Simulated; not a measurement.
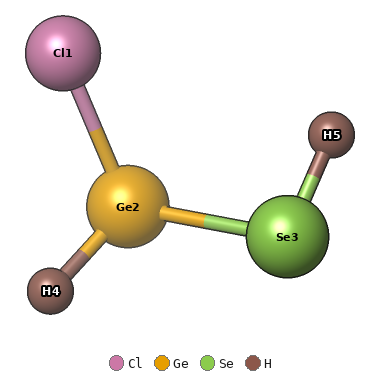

The system is ClGeH₂Se, SMILES [Cl][GeH][SeH], spin multiplicity 2; the picture shows the reference structure. First axis: angle Cl1–Ge2–Se3. Second axis: dihedral Cl1–Ge2–Se3–H5. Nothing is relaxed (all other coordinates rigid). The scan uses a 9 × 9 grid. Points are written as (first, second). Energies are in eV, from the lowest grid point. Energies and slopes of some neighbouring points disagree (a jump in structure or state, or too coarse a mesh). Method: UKS PBE0-D4/def2-SVP.

Its coordinates:

```xyz
5

Cl   -2.1517    0.0007   -0.1642
Ge   -0.1318   -0.8078   -0.3013
Se    1.4578    0.8293    0.2816
H    -0.0087   -1.9061    0.7956
H     0.8843    1.8103   -0.6531
```

Range: angle Cl1–Ge2–Se3 from 75.6 to 145.6°; dihedral Cl1–Ge2–Se3–H5 from −180 to 140°.

What will the energy surface look like?

The lowest grid point is at (110.6°, −60°). Some other grid points that lie below all their computed neighbours, which need not make them true minima: (101.9°, −180°) (0.06 eV higher). The highest grid point, (75.6°, 100°), lies 1.50 eV above the lowest.

| dihedral Cl1–Ge2–Se3–H5 ↓, angle Cl1–Ge2–Se3 → | 75.6 | 84.4 | 93.1 | 101.9 | 110.6 | 119.4 | 128.1 | 136.9 | 145.6 |
| --- | --- | --- | --- | --- | --- | --- | --- | --- | --- |
| 140 | 1.09 | 0.51 | 0.22 | 0.08 | 0.06 | 0.13 | 0.26 | 0.46 | 0.70 |
| 100 | 1.50 | 0.76 | 0.38 | 0.19 | 0.12 | 0.14 | 0.24 | 0.41 | 0.62 |
| 60 | 1.35 | 0.75 | 0.40 | 0.22 | 0.16 | 0.19 | 0.30 | 0.47 | 0.70 |
| 20 | 1.43 | 0.65 | 0.29 | 0.14 | 0.12 | 0.19 | 0.33 | 0.53 | 0.80 |
| −20 | 1.44 | 0.59 | 0.21 | 0.06 | 0.03 | 0.10 | 0.24 | 0.44 | 0.69 |
| −60 | 1.32 | 0.61 | 0.24 | 0.06 | 0.00 | 0.03 | 0.14 | 0.31 | 0.53 |
| −100 | 1.42 | 0.73 | 0.35 | 0.15 | 0.08 | 0.10 | 0.20 | 0.37 | 0.59 |
| −140 | 1.06 | 0.54 | 0.27 | 0.14 | 0.12 | 0.18 | 0.32 | 0.52 | 0.77 |
| −180 | 0.82 | 0.36 | 0.14 | 0.06 | 0.07 | 0.17 | 0.33 | 0.55 | 0.82 |

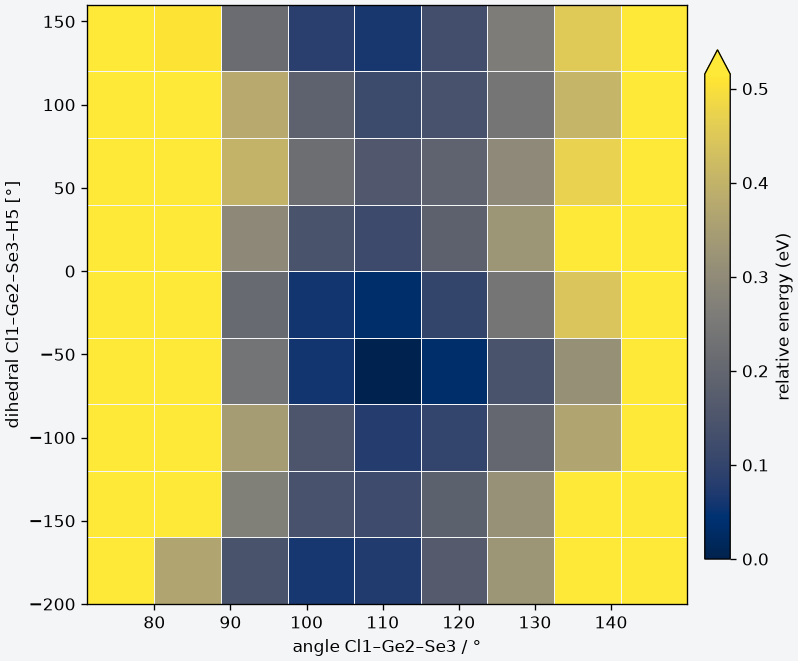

In the figure: one coloured cell a grid point, one colour for all values above the top of the scale.

Each point was launched as `dft run input.yaml --threads 1 --pin off --max-ram 2560MiB --backend cpu --events-out ev --progress --plain --runs-dir out`. The whole map (81 points run) took 12 min on 1 thread of Intel(R) Xeon(R) Platinum 8488C (Sapphire Rapids) (shared host).
